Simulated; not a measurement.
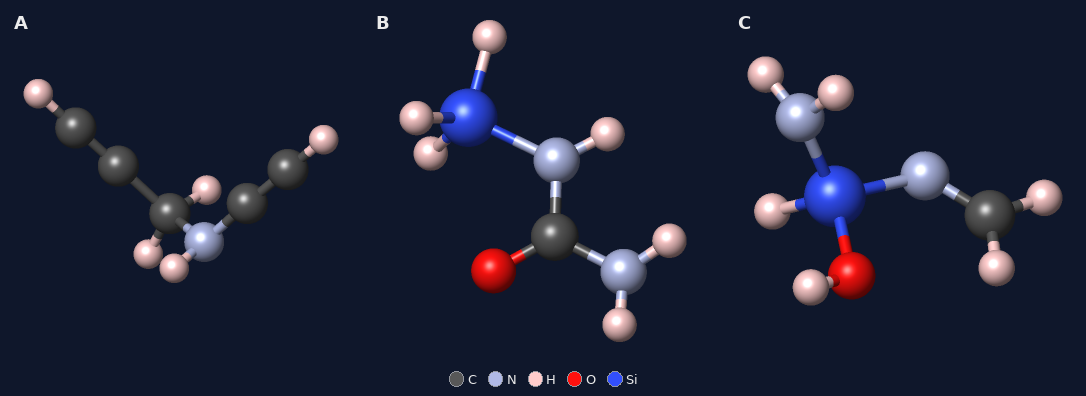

```sh
dft run in.yaml --threads 4 --pin off --events-out ev --progress --plain --max-ram 10444MiB
```

```yaml
crystal:
  periodic: [false, false, false]
  atoms:
    - {symbol: C, position_ang: [-1.525769, 1.450221, 0.076462]}
    - {symbol: N, position_ang: [-1.099650, 0.391741, 0.606448]}
    - {symbol: Si, position_ang: [0.063215, -0.682946, -0.103619]}
    - {symbol: N, position_ang: [1.471510, -0.902235, 0.838752]}
    - {symbol: O, position_ang: [0.476386, -0.047269, -1.566260]}
    - {symbol: H, position_ang: [-1.205430, 1.814620, -0.910270]}
    - {symbol: H, position_ang: [-2.261810, 2.072782, 0.600718]}
    - {symbol: H, position_ang: [-0.582561, -2.012084, -0.208858]}
    - {symbol: H, position_ang: [1.465619, -1.605149, 1.560815]}
    - {symbol: H, position_ang: [2.021393, -0.105856, 1.121798]}
    - {symbol: H, position_ang: [1.242496, -0.430726, -1.995387]}
basis:
  gaussian: {orbitals: def2-TZVPP}
correlation: {method: ccsd_t}
```

Which picture belongs to the input above?

C. The file holds CH6N2OSi, `C=N[Si@H](N)O`.

Run times: 3 timed runs behind this (inputs of 11 atoms) took 25 to 91 s of wall time each, on 4 threads of Arm Neoverse V1 or Intel Xeon Platinum 8259CL. Of these: CCSD(T)/def2-TZVPP single point, 91 s. The hosts were shared with other jobs. The program was a development build.
